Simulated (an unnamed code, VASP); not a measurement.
# InP: VASP beside the unnamed code

One calculation is typed for both programs; each brings its own data sets and cutoff. How far apart do they land? The cell comes out of the VASP series on this material, whose earlier steps may have relaxed, scaled or displaced it; both programs get it as it stands.

Program: the unnamed code. Level of theory: plane waves, with VASP 6.6.1 beside it; relaxation of cell and atoms at LDA and single point at HSE06. Results are calculated unless marked as measured.

## Step 1: Set-up

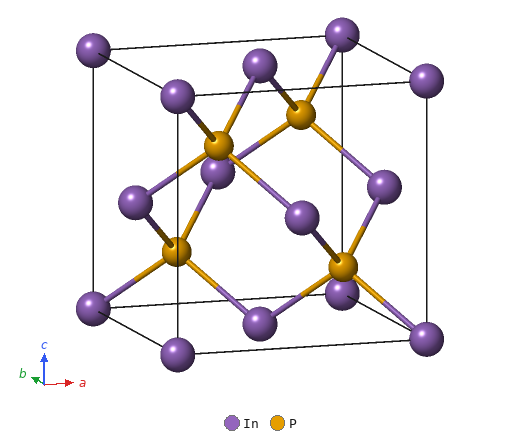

The starting structure, seen slightly off an axis (indium purple, phosphorus orange). This picture shows the conventional cell, with its axes. Bonds to atoms that aren't drawn are left out. Some periodic images of atoms are drawn too.

## Step 2: VASP: relaxation of cell and atoms, LDA

The relaxed volume is the usual yardstick between codes: its relative difference is about their pressure difference at one cell divided by the bulk modulus.

Lines of VASP's logs that name or quote its potential files are left out.

INCAR reads:

```
SYSTEM = InP
PREC = Accurate
ENCUT = 450
EDIFF = 1E-07
NELM = 120
ISMEAR = 0
SIGMA = 0.02
LREAL = .FALSE.
ALGO = Normal
GGA = CA
NBANDS = 15
LORBIT = 11
LWAVE = .FALSE.
LCHARG = .FALSE.
KPAR = 16
IBRION = 2
NSW = 40
ISIF = 3
EDIFFG = -0.005
POTIM = 0.4
```

POSCAR reads:

```
InP
1.0
    0.0000000000      2.9143010117      2.9143010117
    2.9143010117      0.0000000000      2.9143010117
    2.9143010117      2.9143010117      0.0000000000
In P
1 1
Direct
    0.0000000000      0.0000000000      0.0000000000
    0.2500000000      0.2500000000      0.2500000000
```

KPOINTS reads:

```
Automatic mesh
0
Gamma
9 9 9
0 0 0
```

Potentials, in the order of the species: In_d and P (LDA family, release 64).

Launch:

```
$ mpirun -np 16 vasp_std
```

Numbers of over 12 decimals in the logs are rounded to 6 here.

What it wrote:

```text
[banner, memory and clock lines left out]
running   16 mpi-ranks, on    1 nodes
 distrk:  each k-point on    1 cores,   16 groups
 distr:  one band on    1 cores,    1 groups

 POSCAR found type information on POSCAR InP
 POSCAR found :  2 types and       2 ions
|                                                                             |
|           W    W    AA    RRRRR   N    N  II  N    N   GGGG   !!!           |
|           W    W   A  A   R    R  NN   N  II  NN   N  G    G  !!!           |
|           W    W  A    A  R    R  N N  N  II  N N  N  G       !!!           |
|           W WW W  AAAAAA  RRRRR   N  N N  II  N  N N  G  GGG   !            |
|           WW  WW  A    A  R   R   N   NN  II  N   NN  G    G                |
|           W    W  A    A  R    R  N    N  II  N    N   GGGG   !!!           |
|                                                                             |
|     For optimal performance we recommend to set                             |
|       NCORE = 2 up to number-of-cores-per-socket                            |
|     NCORE specifies how many cores store one orbital (NPAR=cpu/NCORE).      |
|     This setting can greatly improve the performance of VASP for DFT.       |
|     The default, NCORE=1 might be grossly inefficient on modern             |
|     multi-core architectures or massively parallel machines. Do your        |
|     Unfortunately you need to use the default for GW and RPA                |
|     calculations (for HF NCORE is supported but not extensively tested      |
|     yet).                                                                   |
|                                                                             |

 LDA part: xc-table for (Slater(with rela. corr.)+CA(PZ))
 , standard interpolation
 POSCAR, INCAR and KPOINTS ok, starting setup
 FFT: planning ... GRIDC
 FFT: planning ... GRID_SOFT
 FFT: planning ... GRID
 WAVECAR not read
 entering main loop
       N       E                     dE             d eps       ncg     rms          rms(c)
DAV:   1     0.105700725745E+03    0.10570E+03   -0.77610E+03  1050   0.123E+03
DAV:   2    -0.282393448539E+01   -0.10852E+03   -0.10462E+03  1134   0.290E+02
DAV:   3    -0.992338051418E+01   -0.70994E+01   -0.70669E+01  1421   0.768E+01
DAV:   4    -0.101084349035E+02   -0.18505E+00   -0.18500E+00  1282   0.134E+01
DAV:   5    -0.101168316994E+02   -0.83968E-02   -0.83966E-02  1589   0.246E+00    0.597E+00
DAV:   6    -0.972212021512E+01    0.39471E+00   -0.61020E-01  1646   0.136E+01    0.357E+00
DAV:   7    -0.967918295741E+01    0.42937E-01   -0.15400E-01  1503   0.333E+00    0.119E+00
DAV:   8    -0.967395170986E+01    0.52312E-02   -0.13960E-02  1446   0.145E+00    0.398E-01
DAV:   9    -0.967370665495E+01    0.24505E-03   -0.11030E-03  1407   0.402E-01    0.181E-01
DAV:  10    -0.967373802560E+01   -0.31371E-04   -0.15607E-04  1715   0.152E-01    0.113E-01
DAV:  11    -0.967374161034E+01   -0.35847E-05   -0.30429E-05  1617   0.873E-02    0.675E-02
DAV:  12    -0.967373927751E+01    0.23328E-05   -0.51617E-06  1337   0.205E-02    0.122E-02
DAV:  13    -0.967373925531E+01    0.22198E-07   -0.42624E-07  1302   0.357E-03
   1 F= -.96737393E+01 E0= -.96737393E+01  d E =-.967374E+01
 curvature:   0.00 expect dE= 0.000E+00 dE for cont linesearch  0.000E+00
 trial: gam= 0.00000 g(F)=  0.298E-47 g(S)=  0.105E-05 ort = 0.000E+00 (trialstep = 0.100E+01)
 search vector abs. value=  0.105E-05
 reached required accuracy - stopping structural energy minimisation
```

Hardware: 16 MPI ranks of Intel Xeon 6975P-C (Granite Rapids), shared host.

From OUTCAR (step 2):

```text
ion  position               nearest neighbor table
   1  0.000  0.000  0.000-   2 2.52   2 2.52   2 2.52   2 2.52
   2  0.250  0.250  0.250-   1 2.52   1 2.52   1 2.52   1 2.52

  LATTYP: Found a face centered cubic cell.
 ALAT       =     5.8286020234

 Subroutine GETGRP returns: Found 24 space group operations
 (whereof 24 operations were pure point group operations)

The static configuration has the point symmetry T_d .

 Found     35 irreducible k-points:

   k-points           NKPTS =     35   k-points in BZ     NKDIM =     35   number of bands    NBANDS=     15

   dimension x,y,z NGX =    30 NGY =   30 NGZ =   30
   dimension x,y,z NGXF=    60 NGYF=   60 NGZF=   60

   ENCUT  =  450.0 eV  33.07 Ry    5.75 a.u.   7.13  7.13  7.13*2*pi/ulx,y,z

   NELECT =      18.0000    total number of electrons

 k-points in reciprocal lattice and weights: Automatic mesh
   0.00000000  0.00000000  0.00000000       0.001
   0.11111111  0.00000000  0.00000000       0.011
   0.22222222  0.00000000  0.00000000       0.011
   0.33333333  0.00000000  0.00000000       0.011
   0.44444444  0.00000000  0.00000000       0.011
   0.11111111  0.11111111  0.00000000       0.008
   0.22222222  0.11111111  0.00000000       0.033
   0.33333333  0.11111111  0.00000000       0.033
   0.44444444  0.11111111  0.00000000       0.033
[...]
-0.33333333  0.44444444  0.11111111       0.033
  -0.33333333  0.44444444  0.22222222       0.033

 average (electrostatic) potential at core
       1 -95.0712       2 -83.8425

 E-fermi :   5.2894

 k-point     1 :       0.0000    0.0000    0.0000
  band No.  band energies     occupation
    ...
      5      -8.8653      2.00000
      6      -6.4671      2.00000
      7       5.1940      2.00000
      8       5.1940      2.00000
      9       5.1940      2.00000
     10       5.7950      0.00000
     11       9.1569      0.00000
     12       9.1569      0.00000
     13       9.1569      0.00000
     14      13.5574      0.00000
    ...

 k-point     2 :       0.1111    0.0000    0.0000
  band No.  band energies     occupation
    ...
      5      -8.8653      2.00000
      6      -6.3206      2.00000
      7       3.8103      2.00000
      8       5.0345      2.00000
      9       5.0345      2.00000
     10       6.6823      0.00000
     11       9.2600      0.00000
     12       9.3914      0.00000
     13       9.3914      0.00000
     14      14.0614      0.00000
    ...

 k-point     3 :       0.2222    0.0000    0.0000
  band No.  band energies     occupation
    ...
      5      -8.8636      2.00000
      6      -5.9036      2.00000
      7       2.0690      2.00000
      8       4.6954      2.00000
      9       4.6954      2.00000
     10       6.9023      0.00000
     11       9.8095      0.00000
     12       9.8095      0.00000
     13      10.0981      0.00000
     14      13.6872      0.00000
    ...

  Total       -0.0042518     -0.0042518     -0.0042518      0.0000000      0.0000000     -0.0000000
  in kB       -0.1376113     -0.1376113     -0.1376113      0.0000000      0.0000000     -0.0000000
  external PRESSURE =      -0.1376113 kB  Pullay stress =       0.0000000 kB

  energy-cutoff  :      450.00
  volume of cell :       49.50
      direct lattice vectors                 reciprocal lattice vectors
     0.000000000  2.914301012  2.914301012    -0.171567727  0.171567727  0.171567727
     2.914301012  0.000000000  2.914301012     0.171567727 -0.171567727  0.171567727
     2.914301012  2.914301012  0.000000000     0.171567727  0.171567727 -0.171567727

 POSITION                                       TOTAL-FORCE (eV/Angst)
 -----------------------------------------------------------------------------------
      0.00000      0.00000      0.00000         0.000000      0.000000      0.000000
      1.45715      1.45715      1.45715        -0.000000     -0.000000     -0.000000
 -----------------------------------------------------------------------------------
    total drift:                               -0.000000     -0.000000     -0.000000

  FREE ENERGIE OF THE ION-ELECTRON SYSTEM (eV)
  ---------------------------------------------------
  free  energy   TOTEN  =        -9.6737392553 eV

  energy  without entropy=       -9.6737392553  energy(sigma->0) =       -9.67373926

 reached required accuracy - stopping structural energy minimisation

 total charge
# of ion       s       p       d       tot
------------------------------------------
    1        0.846   0.802   9.899  11.546
    2        1.034   1.493   0.000   2.527
--------------------------------------------------
tot          1.880   2.294   9.899  14.073

[... 3 further parts left out ...]
```

CONTCAR:

```
InP
   1.00000000000000
     0.0000000000000000    2.9143010117000001    2.9143010117000001
     2.9143010117000001    0.0000000000000000    2.9143010117000001
     2.9143010117000001    2.9143010117000001    0.0000000000000000
  In              P
     1     1
Direct
     0.0000000000000000    0.0000000000000000    0.0000000000000000
     0.2500000000000000    0.2500000000000000    0.2500000000000000
```

## Step 3: unnamed code: relaxation of cell and atoms, LDA

The unnamed code runs on its default PAW (the set named soft_2) files.

The same cell, functional (in two slightly different forms), mesh and smearing now go to the unnamed code, which takes its cutoff from its data sets.

input.yaml reads:

```yaml
crystal:
  lattice:
    - [0.0, 2.9143010117, 2.9143010117]
    - [2.9143010117, 0.0, 2.9143010117]
    - [2.9143010117, 2.9143010117, 0.0]
  atoms:
    - { symbol: In, position: [0.0, 0.0, 0.0] }
    - { symbol: P, position: [0.25, 0.25, 0.25] }
hamiltonian:
  xc: lda
  pseudopotentials: { kind: paw }
kpoints:
  mp_grid: { grid: [9, 9, 9] }
scf:
  occupations: { method: gaussian, width: 0.02 }
relax:
  f_tol: 0.01
  max_steps: 60
  cell: { stress_tol: 0.05 }
output:
  forces: true
  stress: true
```

Launch:

```
$ dft run input.yaml --threads 4 --pin off --max-ram 9216MiB --backend cpu --events-out ev --progress --plain --runs-dir out
```

What it wrote:

```text
Engine: dft, aarch64-unknown-linux-gnu
Pseudopotentials: kind: paw
Pseudopotential: In, paw, valence charge 13, recommended cutoff 420 eV (normal), In.paw
Pseudopotential: P, paw, valence charge 5, recommended cutoff 420 eV (normal), P.paw
Functional definition: SPW92
  exchange = slater_x
  correlation = pw_c
Crystal: 2 atoms, lattice volume = 49.503 Å³
Basis set: ecut = 420 eV, 941 PW (Γ)
Bands: 13, of which v1, the nominal top of the filled ones, is band 9 counted from 1 (8 counted from 0)
Symmetry: 24 space group operations
Space group: F-43m (ITA 216), of the structure as read, at distance tolerance 3.7e-5 Å
k-points: 35 of 729 (time reversal used)
Non-local potential: In, projectors of the file, l = 0: 2, l = 1: 2, l = 2: 2, l = 3: 2
Non-local potential: P, projectors of the file, l = 0: 2, l = 1: 2, l = 2: 2
PAW form: soft (Blöchl's): semilocal exchange-correlation on the pseudo side does not see the compensation charge
PAW frozen core: In, regenerated for the run's functional, and the local potential with it (the file was generated under x = pbe(κ = 0.804, μ = 0.219515), c = pbe(β = 0.066725))
PAW frozen core: P, regenerated for the run's functional, and the local potential with it (the file was generated under x = pbe(κ = 0.804, μ = 0.219515), c = pbe(β = 0.066725))
PAW one-centre angular grid: In, 590 points (default); XC on 64 Gauss nodes
PAW one-centre angular grid: P, 110 points (default); XC on 64 Gauss nodes
Initial density: superposition of atomic densities (neutral atoms: chi_scale 0, normalization atom), corrected by the library's trained network
Initial wavefunctions: pseudopotential atomic-orbital guess
Functional: x = slater, c = lda
SCF iter   1: F=—  HF=-6183.564539 eV  |F-HF|=—  |Δ(HF+E_count)|=         —  Δρ=8.20e-3  dr2=3.50e-2  ethr=1.77e-3  ⟨swp⟩=6.4  Hψ=3135  notcnv=0
preconditioner: auto → none  [insulator: Δε(μ)=0.511 eV  Ē_g=14.648 eV  σ=0.020 eV  W_gap=1.00  n_scr=14 (ndim 8)  ℏωp=22.4 eV  f_vac=0.018  D(μ)=0.00/eV (n_scr^D=0)  ε∞_Penn≈3.3]
SCF iter   2: F=—  HF=-6183.552619 eV  |F-HF|=—  |Δ(HF+E_count)|=   1.19e-2  Δρ=2.76e-3  dr2=2.13e-3  ethr=1.94e-4  ⟨swp⟩=3.3  Hψ=1034  notcnv=0
SCF iter   3: F=—  HF=-6183.552092 eV  |F-HF|=—  |Δ(HF+E_count)|=   5.27e-4  Δρ=8.46e-4  dr2=3.71e-4  ethr=1.18e-5  ⟨swp⟩=2.1  Hψ=910  notcnv=0
SCF iter   4: F=—  HF=-6183.552000 eV  |F-HF|=—  |Δ(HF+E_count)|=   9.26e-5  Δρ=2.84e-4  dr2=2.39e-5  ethr=2.06e-6  ⟨swp⟩=3.0  Hψ=809  notcnv=0
SCF iter   5: F=—  HF=-6183.551992 eV  |F-HF|=—  |Δ(HF+E_count)|=   8.00e-6  Δρ=2.02e-5  dr2=2.02e-7  ethr=1.33e-7  ⟨swp⟩=2.2  Hψ=598  notcnv=0
SCF iter   6: F=-6183.551992 eV  HF=-6183.551992 eV  |F-HF|=4.16e-9  |Δ(HF+E_count)|=   1.77e-8  Δρ=3.75e-6  dr2=6.12e-9  ethr=5.56e-10  ⟨swp⟩=5.1  Hψ=1593  notcnv=0
SCF 1 converged in 6 iterations: F = -6183.551992 eV  dr2 = 6.12e-9
  greatest PAW one-centre occupation: 0.982 electrons in one spin orbital (limit 2), on the In atom at site 0 (counted from 0), in its partial waves of l = 2
relax step   1: F+E_penalty+E_count = -6183.55199160 eV  Δ(F+E_penalty+E_count) = +0.000e0 eV  max|allowed force component| = 2.868e-16 eV/Å  Δτ_max = 0.0000 Å  P = -0.067 GPa  Ω = 49.503 Å³  (6 SCF iters, dr2 threshold 1.00e-7 eV, accepted)
[...]
relax step   2: F+E_penalty+E_count = -6183.55201352 eV  Δ(F+E_penalty+E_count) = -2.191e-5 eV  max|allowed force component| = 5.898e-17 eV/Å  Δτ_max = 0.0000 Å  P = +0.009 GPa  Ω = 49.451 Å³  energy of the carried Pulay correction = +1.241e-5 eV  (4 SCF iters, dr2 threshold 1.12e-8 eV, accepted)
[...]
relax step   3: F+E_penalty+E_count = -6183.55200747 eV  Δ(F+E_penalty+E_count) = +6.046e-6 eV  max|allowed force component| = 6.476e-17 eV/Å  Δτ_max = 0.0000 Å  P = +0.009 GPa  Ω = 49.451 Å³  stress off target by 8.64e-3 GPa  SCF on the basis re-selected at this cell (its energy is not comparable with the rows above)  (5 SCF iters)
basis re-selected at this cell: Δ(F+E_penalty+E_count) = +6.046e-6 eV, ΔP = -0.000 GPa vs the last step (what re-selecting the basis moved, of the pressure what is left beyond the Pulay correction that the steps carried, after the strain that the cell walked since its last selection, with what the two solves' SCF thresholds leave and, on support functions, any second-order correction that the steps lacked; it is no m [...]
SCF converged after 5 iterations
Free energy (F): -6183.552007 eV
Harris-Foulkes:  -6183.552007 eV  (|F-HF|=5.46e-12)
Internal energy: -6183.552007 eV  (E = F + TS)
E sigma→0 (E₀):  -6183.552007 eV
Fermi energy:    7.258705 eV
--- Per-component energies (eV) ---
  E_band       = -53.654174
  E_kinetic    = 314.948228
  E_local      = -1392.085520  (includes V_loc(G=0)·N_el)
  E_nonlocal   = 405.766430
  E_hartree    = 546.313158
  E_xc         = -274.601721
  E_vxc        = -161.885666  (∫ρ·V_xc dr)
  E_paw        = -4556.366549  (= ΣΔE_a)
  E_vpaw       = -313.024060  (= ΣTr[D̂ρ^β])
  E_aug_tail   = 0.000029  (compensation charges beyond the density's cutoff)
  E_ewald      = -1227.927950
  E_core_change = 0.401888  (= ΣΔE_core)
  E_smearing   = -0.000000  (= −TS)
  E_closure    = -0.000000  (closes the sum)
  Σ components = -6183.552007   (vs F -6183.552007, Δ=0.00e0)
--- Forces (eV/Å), atoms counted from 1 ---
  atom   1  In     0.00000000    -0.00000000    -0.00000000
  atom   2  P      0.00000000     0.00000000     0.00000000
  max |Σ_I F_I| component: 2.78e-17 eV/Å
--- Stress (GPa, compression-positive) ---
        0.008643      -0.000000      -0.000000
       -0.000000       0.008643       0.000000
       -0.000000       0.000000       0.008643
  P = ⅓ Tr σ = 0.0086 GPa (0.086 kbar)
--- Relaxed structure (2 steps of the walk, 2 accepted, 1 SCFs on fresh bases) ---
  F+E_penalty+E_count = -6183.55200747 eV   max|allowed force component| = 6.476e-17 eV/Å   (the final SCF, on the basis selected at the relaxed cell)
  cell:  # Å, volume = 49.4507 Å³
    - [0, 2.913270, 2.913270]
    - [2.913270, 0, 2.913270]
    - [2.913270, 2.913270, 0]
  atoms:
    - { symbol: In, position: [0, 0, 0] }
    - { symbol: P, position: [0.250000, 0.250000, 0.250000] }
```

Elapsed: 1.8 s, on 4 threads of Arm Neoverse V1, shared host; peak memory 0.34 GiB.

## Step 4: Side by side

Known differences besides the PAW data sets themselves: the two LDA forms differ slightly; both relaxations stop at a tolerance, which leaves soft axes loose, and VASP keeps its plane-wave basis; the cutoff is 420 eV in the unnamed code and 450 eV in VASP; the unnamed code makes its cores anew for this functional, VASP keeps those of its LDA data sets; the unnamed code adds a Pulay correction to the stress that steers its cell, VASP none. Total energies have different zeros and are not compared.

The two programs side by side:

```tsv
quantity	unnamed code	VASP	difference
volume (Å³)	49.45	49.50	-0.11 %
edge a after relaxation, in the typed setting (Å)	4.120	4.121	-0.03 %
```

The walks stopped with 0.01 GPa left in the unnamed code and -0.01 GPa in VASP; each walk ends within a tolerance, so the volume difference is uncertain by about these residues over the bulk modulus, most in soft cells.

[end of part 1 of 2]

[Lines on the potential files, build, host, timing and source positions are cut from VASP's logs without a mark.]

[Logs are printed without paths, hosts, clocks, repeated set-up lines and the standing remarks that a program may print on its own settings, such as how far it seeks lower states.]

[Hosts, paths, dates, database ids (printed as entryN), source tags and the programs' standing remarks are cut or masked in the printed files.]
